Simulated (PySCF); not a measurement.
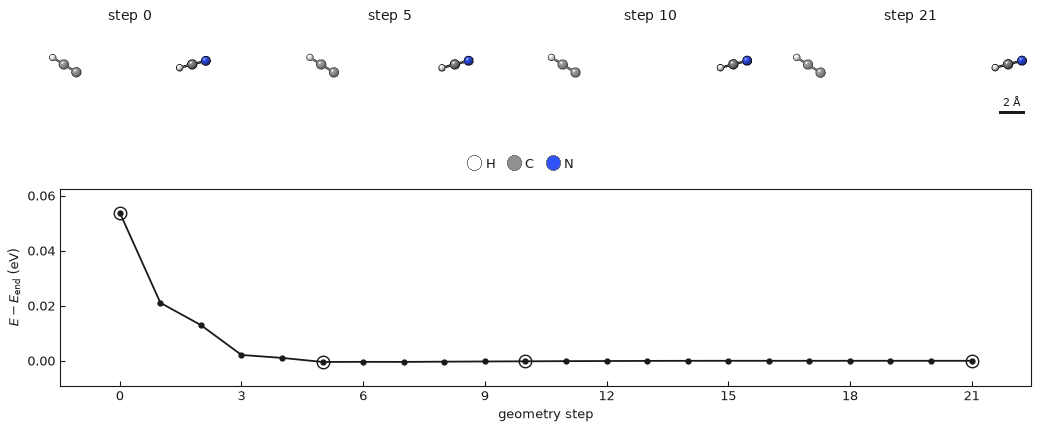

Frames of a relaxation of C₃H₂N (multiplicity 2) (coarse preliminary run), marked on the history of the run. A ball-and-stick model, seen face on.

The reaction that was planned forms H1–C4 and breaks H1–C2 (atoms numbered from 1 in input order).

These are results of PySCF, UKS PBE0-D4/def2-SVP, partitioned rational-function steps on a Bofill-updated Hessian, not measurements. 

Q: What happens along the run?

A: The largest moves after the best rigid fit, 2.93 Å, are those of C and N and H atoms. By element the largest moves are N 2.93 Å, H 2.92 Å, C 2.91 Å. Near-neighbour distances that change, for instance: C–H 1.059 → 1.080 Å, C–C 1.192 → 1.212 Å, C–N 1.138 → 1.154 Å. The energy falls by 0.054 eV in 21 geometry steps. From step 0 to 5: N and H atoms move most (0.23 Å), energy −0.054 eV. From step 5 to 10: H and C and N atoms move most (1.50 Å), energy +0.000 eV. From step 10 to 21: H and C and N atoms move most (1.20 Å), energy +0.000 eV.

Limits of the set-up: the start holds two separate molecules, 8.4 Å apart at their closest, whose relative position is a soft coordinate.

The PySCF run behind this (6 atoms in its input) took 10 min of wall time on 4 threads of virtual AMD Turin. The host was shared, so the time is rough.
